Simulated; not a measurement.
**Geometry relaxation of CHO2**

CHO2, multiplicity 2, computed with UHF-CCSD(T), frozen core/cc-pV(T+d)Z.

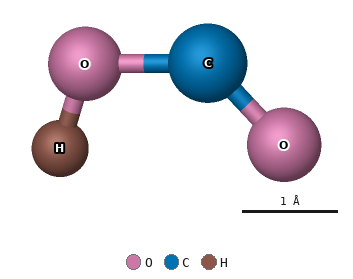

Figure 1. The starting structure (ball-and-stick view, seen at a tilt). Bond lengths as drawn: C–O 1.18 to 1.32 Å and H–O 0.97 Å.

Input file
```yaml
crystal:
  periodic: [false, false, false]
  atoms:
    - { symbol: O, position_ang: [0.82042101, -0.74355285, -0.15975519] }
    - { symbol: C, position_ang: [0.26543972, 0.24658456, 0.15769785] }
    - { symbol: O, position_ang: [-1.0002918, 0.59474456, 0.06048285] }
    - { symbol: H, position_ang: [-1.50371893, -0.13015627, -0.34939551] }
magnetization:
  spin_polarized: true
  initial_magnetization: 1
basis:
  gaussian: { orbitals: "cc-pV(T+d)Z.json" }
correlation:
  method: ccsd_t
scf:
  omitted_lower_state_checks: [cluster_reference]
relax:
  f_tol: 0.002
  max_steps: 40
```

Launch command:
```bash
dft run input.yaml --threads 4 --pin off --max-ram 10240MiB --backend cpu --events-out ev --progress --plain --runs-dir out
```

What the program printed
```
The last accepted step is kept in [file] (removed where the run ends without a failure and the disk answers)
Engine: dft, x86_64-unknown-linux-gnu
Functional definition: HF
  exchange = exact_x
  correlation = 0
these checks for a lower state are left out or cut short: cluster_reference
741 factors; integrals over basis functions are off by at most 3.4e-4 eV
mean field evaluation 1: about -5118.5999 eV, gradient 2.6e1 eV
mean field evaluation 2: about -5118.6004 eV, gradient 2.6e1 eV
mean field evaluation 4: about -5121.2520 eV, gradient 3.1e0 eV
mean field evaluation 8: about -5121.3484 eV, gradient 1.9e-1 eV
mean field evaluation 16: about -5121.3505 eV, gradient 2.7e-6 eV
mean field -5121.35051267 eV, -188.2061599646 hartree, gradient 2.7e-6 eV, S^2 0.762589; 0 other end points of the search recorded, 0 dependent functions left out
3 core orbitals not correlated: weight in the atoms' cores, before any rotation towards them, 1.000 or more for the frozen orbitals, at most 0.000 for the correlated occupied ones
reference -5121.35051267 eV, -188.2061599646 hartree; 9, 8 occupied and 92, 93 virtual orbitals, 741 factors
second order -16.26169536 eV of doubles, -0.00000000 eV of singles
cycle   1  -15.79195087 eV  change    4.7e-1 eV  update   1.1e-1
cycle   2  -16.24663293 eV  change   -4.5e-1 eV  update   3.4e-2
cycle   3  -16.36875152 eV  change   -1.2e-1 eV  update   2.1e-2
cycle   4  -16.35480393 eV  change    1.4e-2 eV  update   7.6e-3
cycle   5  -16.35381450 eV  change    9.9e-4 eV  update   4.3e-3
cycle   6  -16.35627099 eV  change   -2.5e-3 eV  update   1.7e-3
cycle   7  -16.35651744 eV  change   -2.5e-4 eV  update   8.2e-4
cycle   8  -16.35679214 eV  change   -2.7e-4 eV  update   3.0e-4
cycle   9  -16.35678520 eV  change    6.9e-6 eV  update   1.2e-4
cycle  10  -16.35671565 eV  change    7.0e-5 eV  update   5.3e-5
cycle  11  -16.35677265 eV  change   -5.7e-5 eV  update   2.3e-5
cycle  12  -16.35676615 eV  change    6.5e-6 eV  update   8.4e-6
cycle  13  -16.35677275 eV  change   -6.6e-6 eV  update   3.4e-6
cycle  14  -16.35677082 eV  change    1.9e-6 eV  update   1.6e-6
cycle  15  -16.35676973 eV  change    1.1e-6 eV  update   6.7e-7
perturbative correction -0.71240282 eV, -0.0261803208 hartree
the calculation of the forces begins
relax step   1: F+E_penalty+E_count = -5138.41968522 eV  Δ(F+E_penalty+E_count) = +0.000e0 eV  max|allowed force component| = 7.984e-1 eV/Å  Δτ_max = 0.0000 Å  (50 SCF iters, accepted)
these checks for a lower state are left out or cut short: starts, cluster_reference, orbital_swaps, neighbouring_geometries, increment
741 factors; integrals over basis functions are off by at most 3.3e-4 eV
mean field -5121.32183553 eV, -188.2051060992 hartree, gradient 2.1e-6 eV, S^2 0.763113; 0 other end points of the search recorded, 0 dependent functions left out
3 core orbitals not correlated: weight in the atoms' cores, before any rotation towards them, 1.000 or more for the frozen orbitals, at most 0.000 for the correlated occupied ones
reference -5121.32183553 eV, -188.2051060992 hartree; 9, 8 occupied and 92, 93 virtual orbitals, 741 factors
second order -16.29900119 eV of doubles, -0.00000000 eV of singles
cycle   1  -15.81096870 eV  change    4.9e-1 eV  update   1.1e-1
cycle   2  -16.27371249 eV  change   -4.6e-1 eV  update   3.5e-2
cycle   3  -16.39867461 eV  change   -1.2e-1 eV  update   2.2e-2
cycle   4  -16.38494153 eV  change    1.4e-2 eV  update   7.8e-3
cycle   5  -16.38384205 eV  change    1.1e-3 eV  update   4.4e-3
cycle   6  -16.38645727 eV  change   -2.6e-3 eV  update   1.8e-3
cycle   7  -16.38672875 eV  change   -2.7e-4 eV  update   8.7e-4
cycle   8  -16.38703207 eV  change   -3.0e-4 eV  update   3.1e-4
cycle   9  -16.38702557 eV  change    6.5e-6 eV  update   1.3e-4
cycle  10  -16.38695155 eV  change    7.4e-5 eV  update   5.6e-5
cycle  11  -16.38700978 eV  change   -5.8e-5 eV  update   2.5e-5
cycle  12  -16.38700400 eV  change    5.8e-6 eV  update   9.3e-6
cycle  13  -16.38701082 eV  change   -6.8e-6 eV  update   3.8e-6
cycle  14  -16.38700853 eV  change    2.3e-6 eV  update   1.8e-6
cycle  15  -16.38700735 eV  change    1.2e-6 eV  update   7.7e-7
perturbative correction -0.72048454 eV, -0.0264773185 hartree
the calculation of the forces begins
relax step   2: F+E_penalty+E_count = -5138.42932742 eV  Δ(F+E_penalty+E_count) = -9.642e-3 eV  max|allowed force component| = 3.562e-1 eV/Å  Δτ_max = 0.0078 Å  (40 SCF iters, accepted)
these checks for a lower state are left out or cut short: starts, cluster_reference, orbital_swaps, neighbouring_geometries, increment
741 factors; integrals over basis functions are off by at most 3.2e-4 eV
mean field evaluation 32: about -5121.3071 eV, gradient 2.0e-6 eV
mean field -5121.30706102 eV, -188.2045631460 hartree, gradient 1.9e-6 eV, S^2 0.763363; 0 other end points of the search recorded, 0 dependent functions left out
3 core orbitals not correlated: weight in the atoms' cores, before any rotation towards them, 1.000 or more for the frozen orbitals, at most 0.000 for the correlated occupied ones
reference -5121.30706102 eV, -188.2045631460 hartree; 9, 8 occupied and 92, 93 virtual orbitals, 741 factors
second order -16.31500587 eV of doubles, -0.00000000 eV of singles
cycle   1  -15.81998900 eV  change    5.0e-1 eV  update   1.1e-1
cycle   2  -16.28604186 eV  change   -4.7e-1 eV  update   3.5e-2
cycle   3  -16.41211647 eV  change   -1.3e-1 eV  update   2.2e-2
cycle   4  -16.39839518 eV  change    1.4e-2 eV  update   7.9e-3
cycle   5  -16.39735229 eV  change    1.0e-3 eV  update   4.5e-3
cycle   6  -16.40000460 eV  change   -2.7e-3 eV  update   1.8e-3
cycle   7  -16.40028339 eV  change   -2.8e-4 eV  update   8.9e-4
cycle   8  -16.40059816 eV  change   -3.1e-4 eV  update   3.2e-4
cycle   9  -16.40059200 eV  change    6.2e-6 eV  update   1.3e-4
cycle  10  -16.40051630 eV  change    7.6e-5 eV  update   5.7e-5
cycle  11  -16.40057450 eV  change   -5.8e-5 eV  update   2.6e-5
cycle  12  -16.40056896 eV  change    5.5e-6 eV  update   9.7e-6
cycle  13  -16.40057594 eV  change   -7.0e-6 eV  update   4.0e-6
cycle  14  -16.40057363 eV  change    2.3e-6 eV  update   1.9e-6
cycle  15  -16.40057220 eV  change    1.4e-6 eV  update   8.0e-7
perturbative correction -0.72383301 eV, -0.0266003723 hartree
the calculation of the forces begins
relax step   3: F+E_penalty+E_count = -5138.43146623 eV  Δ(F+E_penalty+E_count) = -2.139e-3 eV  max|allowed force component| = 1.107e-1 eV/Å  Δτ_max = 0.0057 Å  (41 SCF iters, accepted)
these checks for a lower state are left out or cut short: starts, cluster_reference, orbital_swaps, neighbouring_geometries, increment
741 factors; integrals over basis functions are off by at most 3.2e-4 eV
mean field -5121.30386986 eV, -188.2044458728 hartree, gradient 2.0e-6 eV, S^2 0.763379; 0 other end points of the search recorded, 0 dependent functions left out
3 core orbitals not correlated: weight in the atoms' cores, before any rotation towards them, 1.000 or more for the frozen orbitals, at most 0.000 for the correlated occupied ones
reference -5121.30386986 eV, -188.2044458728 hartree; 9, 8 occupied and 92, 93 virtual orbitals, 741 factors
second order -16.31817592 eV of doubles, -0.00000000 eV of singles
cycle   1  -15.82272791 eV  change    5.0e-1 eV  update   1.1e-1
cycle   2  -16.28918367 eV  change   -4.7e-1 eV  update   3.5e-2
cycle   3  -16.41535513 eV  change   -1.3e-1 eV  update   2.2e-2
cycle   4  -16.40157312 eV  change    1.4e-2 eV  update   7.9e-3
cycle   5  -16.40061477 eV  change    9.6e-4 eV  update   4.5e-3
cycle   6  -16.40327789 eV  change   -2.7e-3 eV  update   1.9e-3
cycle   7  -16.40355859 eV  change   -2.8e-4 eV  update   8.9e-4
cycle   8  -16.40387622 eV  change   -3.2e-4 eV  update   3.2e-4
cycle   9  -16.40386934 eV  change    6.9e-6 eV  update   1.3e-4
cycle  10  -16.40379359 eV  change    7.6e-5 eV  update   5.8e-5
cycle  11  -16.40385183 eV  change   -5.8e-5 eV  update   2.6e-5
cycle  12  -16.40384655 eV  change    5.3e-6 eV  update   9.8e-6
cycle  13  -16.40385333 eV  change   -6.8e-6 eV  update   4.0e-6
cycle  14  -16.40385093 eV  change    2.4e-6 eV  update   1.9e-6
cycle  15  -16.40384958 eV  change    1.4e-6 eV  update   8.1e-7
perturbative correction -0.72426715 eV, -0.0266163267 hartree
the calculation of the forces begins
relax step   4: F+E_penalty+E_count = -5138.43198658 eV  Δ(F+E_penalty+E_count) = -5.203e-4 eV  max|allowed force component| = 5.704e-2 eV/Å  Δτ_max = 0.0096 Å  (38 SCF iters, accepted)
these checks for a lower state are left out or cut short: starts, cluster_reference, orbital_swaps, neighbouring_geometries, increment
741 factors; integrals over basis functions are off by at most 3.2e-4 eV
mean field -5121.30559859 eV, -188.2045094026 hartree, gradient 1.9e-6 eV, S^2 0.763372; 0 other end points of the search recorded, 0 dependent functions left out
3 core orbitals not correlated: weight in the atoms' cores, before any rotation towards them, 1.000 or more for the frozen orbitals, at most 0.000 for the correlated occupied ones
reference -5121.30559859 eV, -188.2045094026 hartree; 9, 8 occupied and 92, 93 virtual orbitals, 741 factors
second order -16.31656625 eV of doubles, -0.00000000 eV of singles
cycle   1  -15.82176239 eV  change    4.9e-1 eV  update   1.1e-1
cycle   2  -16.28792751 eV  change   -4.7e-1 eV  update   3.5e-2
cycle   3  -16.41399568 eV  change   -1.3e-1 eV  update   2.2e-2
cycle   4  -16.40020125 eV  change    1.4e-2 eV  update   7.9e-3
cycle   5  -16.39924637 eV  change    9.5e-4 eV  update   4.5e-3
cycle   6  -16.40189599 eV  change   -2.6e-3 eV  update   1.8e-3
cycle   7  -16.40217488 eV  change   -2.8e-4 eV  update   8.9e-4
cycle   8  -16.40249082 eV  change   -3.2e-4 eV  update   3.2e-4
cycle   9  -16.40248386 eV  change    7.0e-6 eV  update   1.3e-4
cycle  10  -16.40240857 eV  change    7.5e-5 eV  update   5.8e-5
cycle  11  -16.40246654 eV  change   -5.8e-5 eV  update   2.6e-5
cycle  12  -16.40246110 eV  change    5.4e-6 eV  update   9.7e-6
cycle  13  -16.40246809 eV  change   -7.0e-6 eV  update   4.0e-6
cycle  14  -16.40246571 eV  change    2.4e-6 eV  update   1.9e-6
cycle  15  -16.40246442 eV  change    1.3e-6 eV  update   8.2e-7
perturbative correction -0.72398847 eV, -0.0266060856 hartree
the calculation of the forces begins
relax step   5: F+E_penalty+E_count = -5138.43205148 eV  Δ(F+E_penalty+E_count) = -6.490e-5 eV  max|allowed force component| = 1.583e-2 eV/Å  Δτ_max = 0.0008 Å  (43 SCF iters, accepted)
these checks for a lower state are left out or cut short: starts, cluster_reference, orbital_swaps, neighbouring_geometries, increment
741 factors; integrals over basis functions are off by at most 3.2e-4 eV
mean field -5121.30587283 eV, -188.2045194808 hartree, gradient 5.0e-6 eV, S^2 0.763376; 0 other end points of the search recorded, 0 dependent functions left out
3 core orbitals not correlated: weight in the atoms' cores, before any rotation towards them, 1.000 or more for the frozen orbitals, at most 0.000 for the correlated occupied ones
reference -5121.30587283 eV, -188.2045194808 hartree; 9, 8 occupied and 92, 93 virtual orbitals, 741 factors
second order -16.31627329 eV of doubles, -0.00000000 eV of singles
cycle   1  -15.82153695 eV  change    4.9e-1 eV  update   1.1e-1
cycle   2  -16.28767910 eV  change   -4.7e-1 eV  update   3.5e-2
cycle   3  -16.41374528 eV  change   -1.3e-1 eV  update   2.2e-2
cycle   4  -16.39995165 eV  change    1.4e-2 eV  update   7.9e-3
cycle   5  -16.39899558 eV  change    9.6e-4 eV  update   4.5e-3
cycle   6  -16.40164906 eV  change   -2.7e-3 eV  update   1.8e-3
cycle   7  -16.40192872 eV  change   -2.8e-4 eV  update   8.9e-4
cycle   8  -16.40224521 eV  change   -3.2e-4 eV  update   3.2e-4
cycle   9  -16.40223849 eV  change    6.7e-6 eV  update   1.3e-4
cycle  10  -16.40216287 eV  change    7.6e-5 eV  update   5.8e-5
cycle  11  -16.40222084 eV  change   -5.8e-5 eV  update   2.6e-5
cycle  12  -16.40221545 eV  change    5.4e-6 eV  update   9.7e-6
cycle  13  -16.40222241 eV  change   -7.0e-6 eV  update   4.0e-6
cycle  14  -16.40221997 eV  change    2.4e-6 eV  update   1.9e-6
cycle  15  -16.40221864 eV  change    1.3e-6 eV  update   8.1e-7
perturbative correction -0.72396393 eV, -0.0266051836 hartree
the calculation of the forces begins
mean field evaluation 64: about -5121.3053 eV, gradient 1.9e-2 eV
relax step   6: F+E_penalty+E_count = -5138.43205540 eV  Δ(F+E_penalty+E_count) = -3.919e-6 eV  max|allowed force component| = 1.149e-3 eV/Å  Δτ_max = 0.0003 Å  (30 SCF iters, accepted)
these checks for a lower state are left out or cut short: cluster_reference
741 factors; integrals over basis functions are off by at most 3.2e-4 eV
mean field -5121.30587283 eV, -188.2045194808 hartree, gradient 5.0e-6 eV, S^2 0.763376; 1 other end points of the search recorded, 0 dependent functions left out
3 core orbitals not correlated: weight in the atoms' cores, before any rotation towards them, 1.000 or more for the frozen orbitals, at most 0.000 for the correlated occupied ones
reference -5121.30587283 eV, -188.2045194808 hartree; 9, 8 occupied and 92, 93 virtual orbitals, 741 factors
second order -16.31627329 eV of doubles, -0.00000000 eV of singles
cycle   1  -15.82153695 eV  change    4.9e-1 eV  update   1.1e-1
cycle   2  -16.28767910 eV  change   -4.7e-1 eV  update   3.5e-2
cycle   3  -16.41374528 eV  change   -1.3e-1 eV  update   2.2e-2
cycle   4  -16.39995165 eV  change    1.4e-2 eV  update   7.9e-3
cycle   5  -16.39899558 eV  change    9.6e-4 eV  update   4.5e-3
cycle   6  -16.40164907 eV  change   -2.7e-3 eV  update   1.8e-3
cycle   7  -16.40192870 eV  change   -2.8e-4 eV  update   8.9e-4
cycle   8  -16.40224521 eV  change   -3.2e-4 eV  update   3.2e-4
cycle   9  -16.40223850 eV  change    6.7e-6 eV  update   1.3e-4
cycle  10  -16.40216289 eV  change    7.6e-5 eV  update   5.8e-5
cycle  11  -16.40222086 eV  change   -5.8e-5 eV  update   2.6e-5
cycle  12  -16.40221545 eV  change    5.4e-6 eV  update   9.7e-6
cycle  13  -16.40222239 eV  change   -6.9e-6 eV  update   4.0e-6
cycle  14  -16.40221997 eV  change    2.4e-6 eV  update   1.9e-6
cycle  15  -16.40221867 eV  change    1.3e-6 eV  update   8.2e-7
```

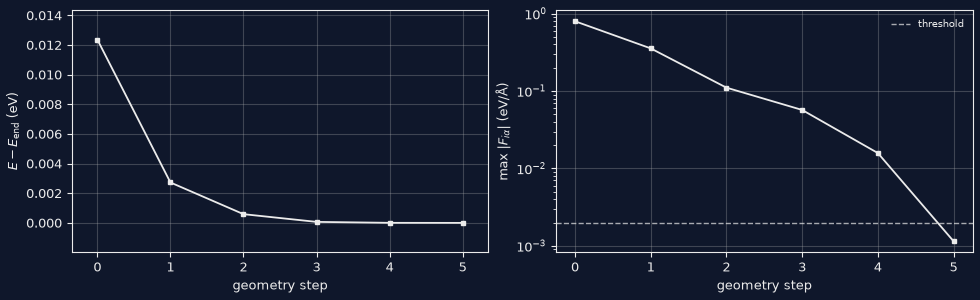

Figure 2. Progress of the relaxation, step by step (the first geometry is step 0 here and step 1 in the log).

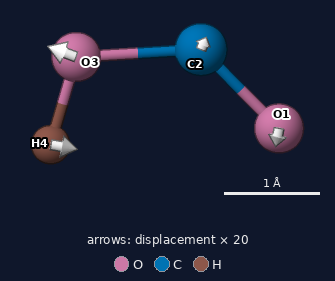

Figure 3. The starting structure with the displacements as white arrows, magnified 20 times (ball-and-stick view, seen at a tilt). The two geometries are laid on each other by the best rigid fit. The largest move after the best rigid fit is that of O3, 0.017 Å. Largest moves by element: O 0.017 Å, H 0.015 Å, C 0.008 Å. Among the contacts that change: C2–O3 1.316 → 1.335 Å, O1–C2 1.179 → 1.188 Å. The energy falls by 0.012 eV in 5 geometry steps. The largest force component goes from 0.8 to 0.0011 eV/Å. (Atoms are counted from 1 in the order of the input.)

```
perturbative correction -0.72396394 eV, -0.0266051840 hartree
the calculation of the forces begins
Total energy: -5138.43205544 eV, -188.8338950830 hartree
Atom 0 at     0.815876    -0.751799    -0.164187 Å, force    -0.000514     0.000098    -0.000058 eV/Å
Atom 1 at     0.270068     0.251732     0.160814 Å, force    -0.000012     0.000529     0.000225 eV/Å
Atom 2 at    -1.013535     0.604802     0.062223 Å, force     0.000402    -0.001149    -0.000416 eV/Å
Atom 3 at    -1.490559    -0.137115    -0.349820 Å, force     0.000124     0.000522     0.000248 eV/Å
Dipole moment:    -0.371886    -0.046701    -0.092624 e Å
Checks for a lower state left out: cluster_reference
```

Trajectory as extended XYZ (Å, eV, eV/Å), 6 frames, from step=1 to step=6
```
4
Properties=species:S:1:pos:R:3:forces:R:3 step=1 energy=-5138.41968
O     0.8204   -0.7436   -0.1598    0.4334  -0.7984  -0.2587
C     0.2654    0.2466    0.1577    0.2470   0.5565   0.2875
O    -1.0003    0.5947    0.0605   -0.7434   0.3163  -0.0090
H    -1.5037   -0.1302   -0.3494    0.0630  -0.0745  -0.0197
4
Properties=species:S:1:pos:R:3:forces:R:3 step=2 energy=-5138.42933
O     0.8249   -0.7490   -0.1612    0.0196  -0.1159  -0.0460
C     0.2674    0.2487    0.1590    0.2709   0.0171   0.0602
O    -1.0069    0.5988    0.0609   -0.3562   0.1415  -0.0086
H    -1.5035   -0.1309   -0.3497    0.0657  -0.0428  -0.0056
4
Properties=species:S:1:pos:R:3:forces:R:3 step=3 energy=-5138.43147
O     0.8234   -0.7513   -0.1625   -0.0728   0.0599   0.0116
C     0.2697    0.2499    0.1600    0.1107  -0.0744  -0.0104
O    -1.0115    0.6021    0.0615   -0.0870   0.0326  -0.0030
H    -1.4997   -0.1331   -0.3499    0.0490  -0.0181   0.0018
4
Properties=species:S:1:pos:R:3:forces:R:3 step=4 energy=-5138.43199
O     0.8156   -0.7518   -0.1642   -0.0001   0.0116   0.0050
C     0.2704    0.2521    0.1610    0.0057  -0.0207  -0.0078
O    -1.0129    0.6051    0.0625   -0.0470  -0.0479  -0.0298
H    -1.4912   -0.1378   -0.3502    0.0415   0.0570   0.0326
4
Properties=species:S:1:pos:R:3:forces:R:3 step=5 energy=-5138.43205
O     0.8161   -0.7518   -0.1641   -0.0019  -0.0042  -0.0022
C     0.2701    0.2516    0.1607    0.0002   0.0083   0.0036
O    -1.0135    0.6049    0.0623   -0.0054  -0.0158  -0.0079
H    -1.4908   -0.1371   -0.3499    0.0070   0.0118   0.0064
4
Properties=species:S:1:pos:R:3:forces:R:3 step=6 energy=-5138.43206
O     0.8159   -0.7518   -0.1642   -0.0005   0.0001  -0.0001
C     0.2701    0.2517    0.1608    0.0000   0.0005   0.0002
O    -1.0135    0.6048    0.0622    0.0004  -0.0011  -0.0004
H    -1.4906   -0.1371   -0.3498    0.0001   0.0005   0.0002
```

Summary

```csv
quantity,value
outcome,converged
total energy,−5138.4321 eV
mean-field energy,−5121.3059 eV
CCSD correlation,−16.4022 eV
(T) correction,−0.7240 eV
T1 diagnostic,0.023
⟨S²⟩,0.763
SCF solution under orbital rotations,stable
largest force (length of the vector) at the end,0.001 eV/Å
hardware,"4 threads of Intel Xeon @ 2.50GHz (Skylake/Cascade Lake), 64 GiB of memory available, shared host"
wall time,4 min (CPU time 15 min)
peak memory,1.4 GiB
```
